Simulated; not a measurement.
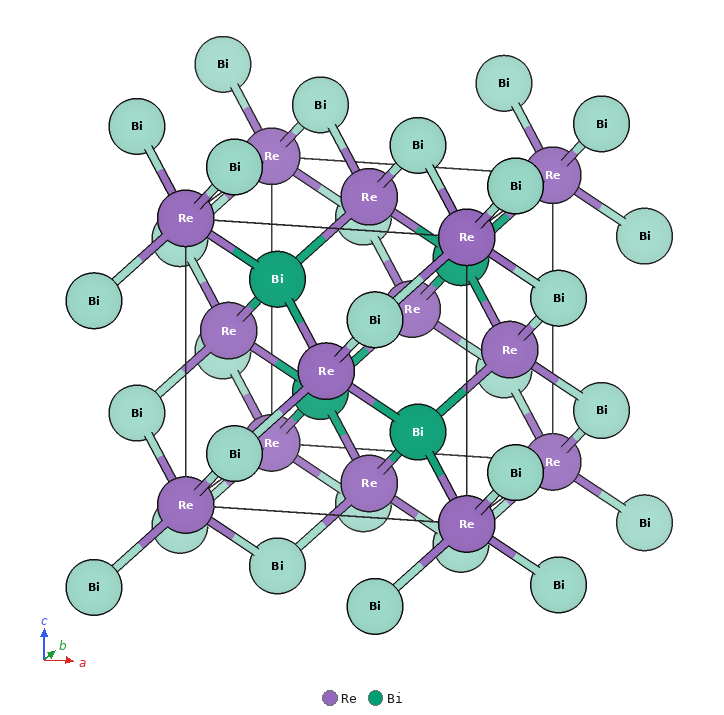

A ball-and-stick rendering, viewed slightly off an axis. The edges of the conventional unit cell are marked. Periodic images bonded to atoms of the box are shown as well, in fainter colours.

ReBi, zinc blende (sphalerite type), space group F-43m (No. 216), a = 6.220 Å, b = 6.220 Å, c = 6.220 Å, α = 90.00°, β = 90.00°, γ = 90.00°. Origin of the cell: a structure type filled with these elements by a generator (whether the compound takes this form wasn't checked). Earlier steps of the study, as a rule a relaxation of our own, may have changed the cell and positions, so they can lie some per cent off the listed ones. The program was used for an electronic-structure calculation on it.

This one geometry was computed with an electronic-structure code (DFT, plane waves, PAW) at four levels of theory: PBE, PBE with spin-orbit coupling, PBEsol and LDA.

Which level gives the highest pressure at this volume, and what does that say about its equilibrium volume?

Answer. Highest: PBE (0.0 GPa) and PBE with spin-orbit coupling (0.5 GPa), which points to the largest equilibrium volume. Lowest, with the smallest volume: LDA (-5.3 GPa). Levels within 0.5 GPa of each other can't be told apart.

How does the band gap change with the level of theory?

Answer. All levels give a metal.

Collect the results in a table.

Answer.
| level | cutoff (eV) | k-mesh of the run's cell | gap (eV) | pressure (GPa) |
| --- | --- | --- | --- | --- |
| PBE | 420 | 10×10×10 | metal | 0.0 |
| PBE with spin-orbit coupling | 420 | 10×10×10 | metal | 0.5 |
| PBEsol | 420 | 10×10×10 | metal | -3.4 |
| LDA | 420 | 10×10×10 | metal | -5.3 |

Gaps are taken on the k-mesh, the band path or extra points of each run.

Wall-clock times with 2 atoms in the input: LDA single point, 2.6 s; PBEsol single point, 2.7 s; PBE single point with spin-orbit coupling, 17 s; PBE single point, 20 s. They ran on 2 threads of Arm Neoverse V2. Launch command: `dft run input.yaml --threads 2 --pin off --max-ram 2662MiB --backend cpu --events-out ev --progress --plain --runs-dir out`. Each time covers all that its run computed. The hosts were shared, and the program was a development build.
